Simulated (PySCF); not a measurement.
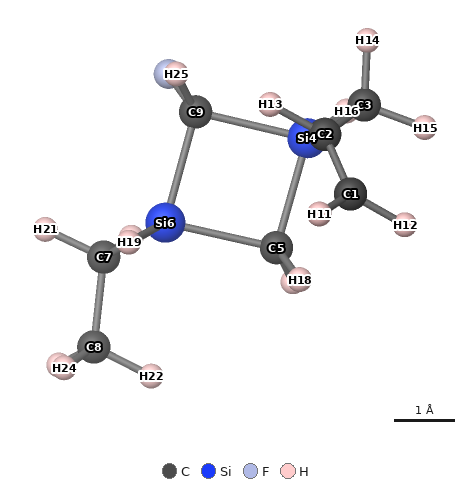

**Figure 1.** The input geometry (ball-and-stick view, seen at a tilt; atoms are numbered from 1 in the order of the input). Bond lengths as drawn: C–C 1.32 to 1.52 Å, C–F 1.40 Å, C–H 1.08 to 1.09 Å, C–Si 1.90 to 1.94 Å and H–Si 1.47 Å.

**C₇H₁₅FSi₂: NMR shielding calculation**

- system: C₇H₁₅FSi₂
- method: GIAO PBE0/6-31G* NMR shielding, non-relativistic, gas phase (PySCF 2.14.0)

The geometry comes from this level: GFN2-xTB. Figures and captions count atoms from 1; the log counts them from 0 in places.

## Input file
```
{"job": {"xc": "PBE0", "basis": "6-31G*", "kind": "nmr", "pop": false}, "charge": 0, "multiplicity": 1}
C      3.192379     1.287887     1.169013
C      2.928326     0.716314     0.007407
C      2.867555    -0.751480    -0.217886
Si     1.054672    -1.330428    -0.383965
C     -0.096761    -0.568433     0.948945
Si    -1.079058     0.468501    -0.337377
C     -2.908653     0.003299    -0.518009
C     -3.737862     0.404812     0.696212
C      0.049281    -0.327308    -1.700750
F     -0.644028    -1.138817    -2.603853
H      3.206399     2.357200     1.291230
H      3.417511     0.703630     2.046557
H      2.707577     1.328265    -0.857438
H      3.411809    -1.010833    -1.125496
H      3.336650    -1.277345     0.612272
H      0.977568    -2.780052    -0.581573
H     -0.697746    -1.295968     1.487812
H      0.423261     0.021132     1.698863
H     -0.874833     1.919177    -0.224148
H     -2.994526    -1.073138    -0.674670
H     -3.324135     0.476613    -1.408233
H     -3.358553    -0.073433     1.596112
H     -4.779520     0.115092     0.569064
H     -3.699678     1.481159     0.845789
H      0.611431     0.368294    -2.326742
```

The first line tells a small driver script what to run in PySCF; the rest is the geometry in Å.

Run as:
```bash
OMP_NUM_THREADS=1 python <driver script> task.json out
```

## Log
```
coarse grid: 21240 points
cycle   1  E = -953.8213067849  dE =  8.836e-01  |g| = 7.089e-01  |ddm| = 4.348e+00
cycle   2  E = -953.7764018079  dE =  4.490e-02  |g| = 8.607e-01  |ddm| = 1.436e+00
cycle   3  E = -953.9380412909  dE = -1.616e-01  |g| = 8.786e-02  |ddm| = 8.055e-01
cycle   4  E = -953.9393488461  dE = -1.308e-03  |g| = 3.824e-02  |ddm| = 1.011e-01
cycle   5  E = -953.9396757696  dE = -3.269e-04  |g| = 7.616e-03  |ddm| = 3.831e-02
cycle   6  E = -953.9396878055  dE = -1.204e-05  |g| = 3.630e-03  |ddm| = 9.925e-03
cycle   7  E = -953.9396911595  dE = -3.354e-06  |g| = 5.743e-04  |ddm| = 3.397e-03
final grid: 194496 points
cycle   8  E = -953.8523045764  dE = -3.564e-05  |g| = 1.111e-02  |ddm| = 2.785e-02
cycle   9  E = -953.8522888770  dE =  1.570e-05  |g| = 1.417e-02  |ddm| = 2.267e-02
cycle  10  E = -953.8523357675  dE = -4.689e-05  |g| = 1.354e-03  |ddm| = 1.235e-02
cycle  11  E = -953.8523361265  dE = -3.590e-07  |g| = 2.164e-04  |ddm| = 1.217e-03
cycle  12  E = -953.8523361350  dE = -8.522e-09  |g| = 7.762e-05  |ddm| = 2.443e-04
cycle  13  E = -953.8523361364  dE = -1.371e-09  |g| = 3.498e-05  |ddm| = 1.044e-04
cycle  14  E = -953.8523361367  dE = -3.110e-10  |g| = 8.345e-06  |ddm| = 3.715e-05
```

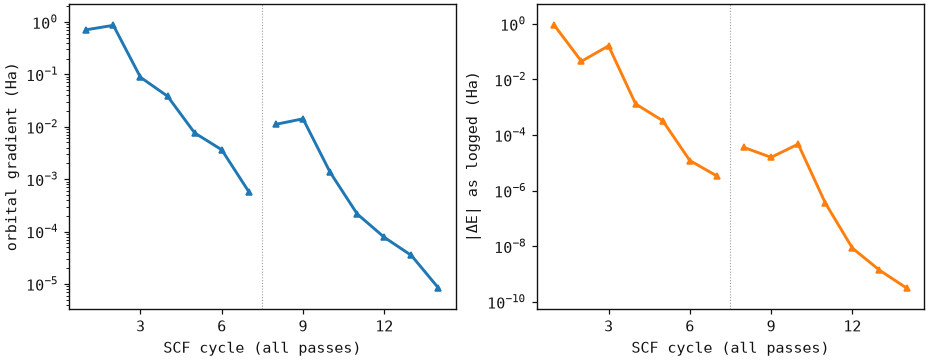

**Figure 2.** Convergence of the self-consistent field: orbital gradient and size of the energy change against the SCF cycle. The dotted line marks the change from a coarse to the final integration grid. The first 7 cycles use a coarse grid, the final grid takes over at cycle 8, and the field converges after 14 cycles in all.

```
converged SCF energy = -953.8523361367

GIAO shielding tensors (ppm)
atom      isotropic    diamagn.    paramagn.     s11        s22        s33       span
  0 C       85.853     257.265    -171.412    -13.191    102.266    168.485    181.676
  1 C       69.664     256.116    -186.451    -37.713     72.499    174.206    211.920
  2 C      172.895     248.720     -75.824    163.919    169.291    185.476     21.558
  3 Si     405.506     885.564    -480.058    373.460    405.243    437.815     64.355
  4 C      200.171     253.407     -53.236    187.131    201.898    211.483     24.351
  5 Si     408.555     885.115    -476.561    374.047    422.262    429.355     55.308
  6 C      189.461     247.795     -58.334    182.543    191.756    194.083     11.540
  7 C      186.930     246.300     -59.370    180.452    183.650    196.687     16.235
  8 C      108.985     250.404    -141.419     58.373     98.903    169.681    111.308
  9 F      479.171     471.519       7.652    421.715    494.535    521.263     99.548
 10 H       27.336      30.764      -3.428     24.010     26.762     31.236      7.226
 11 H       27.265      31.824      -4.559     23.528     26.730     31.538      8.010
 12 H       26.366      32.594      -6.228     24.281     25.754     29.064      4.783
 13 H       30.536      28.569       1.967     26.886     28.292     36.428      9.542
 14 H       30.690      30.362       0.328     27.166     29.097     35.808      8.642
 15 H       26.936      31.505      -4.569     23.959     25.382     31.467      7.507
 16 H       32.079      32.678      -0.599     27.172     30.086     38.978     11.807
 17 H       31.920      34.270      -2.351     26.890     30.408     38.461     11.570
 18 H       27.407      33.320      -5.913     24.278     26.337     31.606      7.328
 19 H       31.106      31.746      -0.640     26.119     30.794     36.404     10.285
 20 H       31.309      30.589       0.720     25.742     30.371     37.813     12.071
 21 H       31.270      30.062       1.208     26.142     31.306     36.363     10.221
 22 H       30.972      28.579       2.393     25.811     28.489     38.617     12.805
 23 H       31.374      29.443       1.931     26.660     29.686     37.776     11.116
 24 H       26.796      31.797      -5.001     23.880     25.701     30.806      6.926
```

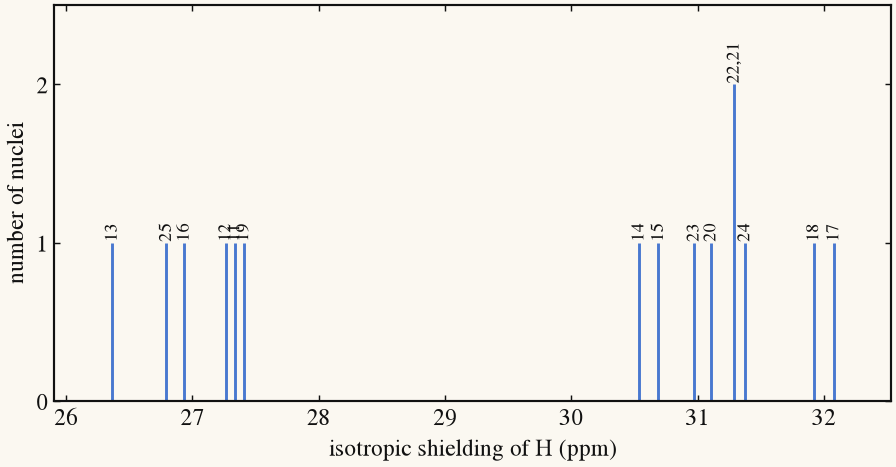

**Figure 3.** Isotropic shieldings of the hydrogen nuclei in this fixed geometry, labelled by atom number; shielding grows to the right, so chemical shift grows to the left. The least shielded is H13 (26.4 ppm), the most shielded H17 (32.1 ppm).

## Summary

```tsv
quantity	value
outcome	converged
total energy	−953.852336 hartree
HOMO	−6.68 eV
LUMO	0.35 eV
dipole moment	1.46 D
isotropic shielding, C	69.7 to 200.2 ppm
isotropic shielding, Si	405.5 to 408.6 ppm
isotropic shielding, F	479.2 ppm
isotropic shielding, H	26.4 to 32.1 ppm
hardware	1 CPU thread, shared host
wall time	37 s
peak memory	0.93 GiB
```

Hardware used: one thread of Arm Neoverse V1. The machine was shared with other jobs.
